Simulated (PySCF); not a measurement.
## Run report: CH4O, NMR shielding calculation

The run: NMR shielding calculation of CH4O (Methyl alcohol). Method and program: GIAO KT2/pcSseg-1 NMR shielding, non-relativistic, IEF-PCM acetone (PySCF 2.14.0).

The geometry comes from this level: GFN2-xTB, MD frame at 2100 fs, 600 K. Figures and captions count atoms from 1; the log counts them from 0 in places.

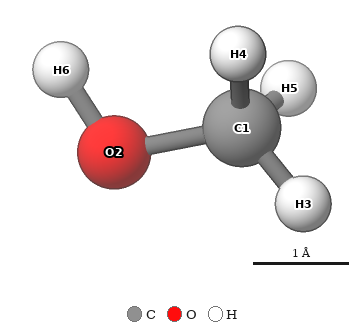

*The structure as given in the input (ball-and-stick view, seen at a tilt; atoms are numbered from 1 in the order of the input).*

Results in brief

- outcome: converged
- total energy: −117.426138 hartree
- HOMO: −5.97 eV
- LUMO: 0.41 eV
- dipole moment: 2.00 D
- isotropic shielding, C: 132.2 ppm
- isotropic shielding, O: 307.5 ppm
- isotropic shielding, H: 26.5 to 28.9 ppm
- hardware: 1 CPU thread, shared host
- wall time: 1.1 s
- peak memory: 0.29 GiB

Input file
```
{"job": {"kind": "nmr", "xc": "KT2", "basis": "pcSseg-1", "pop": false, "solvent": "acetone"}, "charge": 0, "multiplicity": 1}
C      6.338313     4.438131     0.295496
O      7.215085     4.787694    -0.770594
H      6.059710     5.164289     1.018930
H      6.781211     3.506103     0.811088
H      5.431192     4.191890    -0.105943
H      7.583032     3.934197    -1.233211
```

The first line tells a small driver script what to run in PySCF; the rest is the geometry in Å.

Command:
```bash
OMP_NUM_THREADS=1 python <driver script> task.json out
```

What the program printed
```
coarse grid: 4656 points
cycle   1  E = -117.2976801012  dE =  7.389e-02  |g| = 6.896e-01  |ddm| = 1.873e+00
cycle   2  E = -117.1179302965  dE =  1.797e-01  |g| = 1.181e+00  |ddm| = 1.233e+00
cycle   3  E = -117.3861968843  dE = -2.683e-01  |g| = 7.589e-02  |ddm| = 8.632e-01
cycle   4  E = -117.3871531733  dE = -9.563e-04  |g| = 3.902e-02  |ddm| = 6.852e-02
cycle   5  E = -117.3875149959  dE = -3.618e-04  |g| = 6.141e-03  |ddm| = 2.896e-02
cycle   6  E = -117.3875228059  dE = -7.810e-06  |g| = 7.069e-04  |ddm| = 3.738e-03
final grid: 43904 points
cycle   7  E = -117.4261112889  dE = -7.075e-05  |g| = 1.194e-02  |ddm| = 2.297e-02
cycle   8  E = -117.4260677028  dE =  4.359e-05  |g| = 1.936e-02  |ddm| = 1.904e-02
cycle   9  E = -117.4261372701  dE = -6.957e-05  |g| = 1.685e-03  |ddm| = 1.197e-02
cycle  10  E = -117.4261378591  dE = -5.890e-07  |g| = 2.472e-04  |ddm| = 1.040e-03
cycle  11  E = -117.4261378741  dE = -1.494e-08  |g| = 2.942e-05  |ddm| = 1.944e-04
cycle  12  E = -117.4261378743  dE = -1.912e-10  |g| = 3.156e-06  |ddm| = 2.499e-05
```

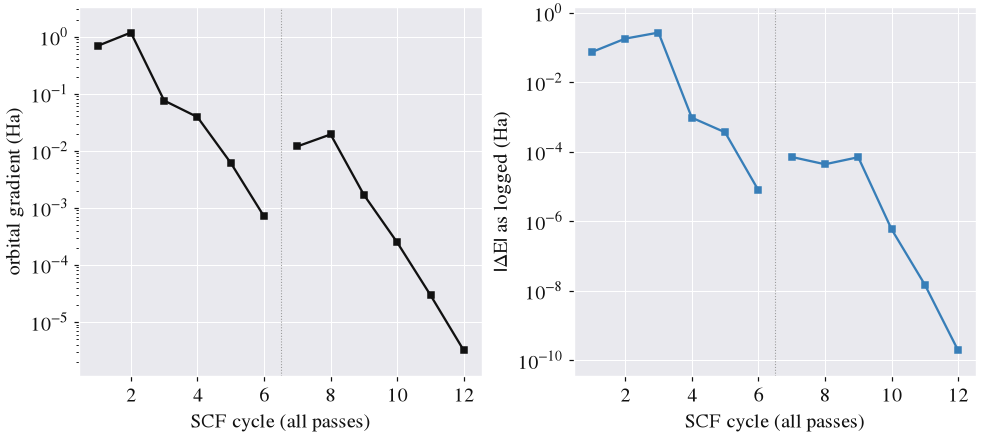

*Convergence of the self-consistent field: orbital gradient and size of the energy change against the SCF cycle. The dotted line marks the change from a coarse to the final integration grid.*

The first 6 cycles use a coarse grid, the final grid takes over at cycle 7, and the field converges after 12 cycles in all.

```
converged SCF energy = -117.4261378743

GIAO shielding tensors (ppm)
atom      isotropic    diamagn.    paramagn.     s11        s22        s33       span
  0 C      132.163     274.043    -141.880    100.424    107.158    188.906     88.482
  1 O      307.527     366.473     -58.946    239.223    278.394    404.965    165.742
  2 H       28.458      31.381      -2.922     25.413     26.635     33.327      7.914
  3 H       26.542      35.376      -8.833     22.051     24.721     32.856     10.805
  4 H       28.938      46.160     -17.222     24.474     27.362     34.977     10.503
  5 H       28.714      24.965       3.749     20.791     26.406     38.944     18.153
```

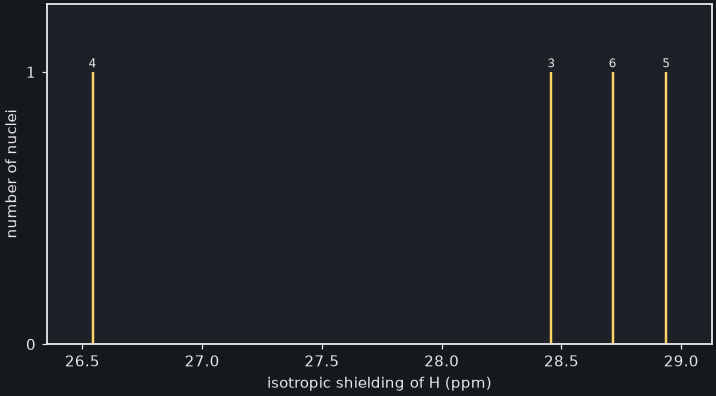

*Isotropic shieldings of the hydrogen nuclei in this fixed geometry, labelled by atom number; shielding grows to the right, so chemical shift grows to the left.*

The least shielded is H4 (26.5 ppm), the most shielded H5 (28.9 ppm).

Hardware: one thread of Arm Neoverse V1. The machine was shared with other jobs.
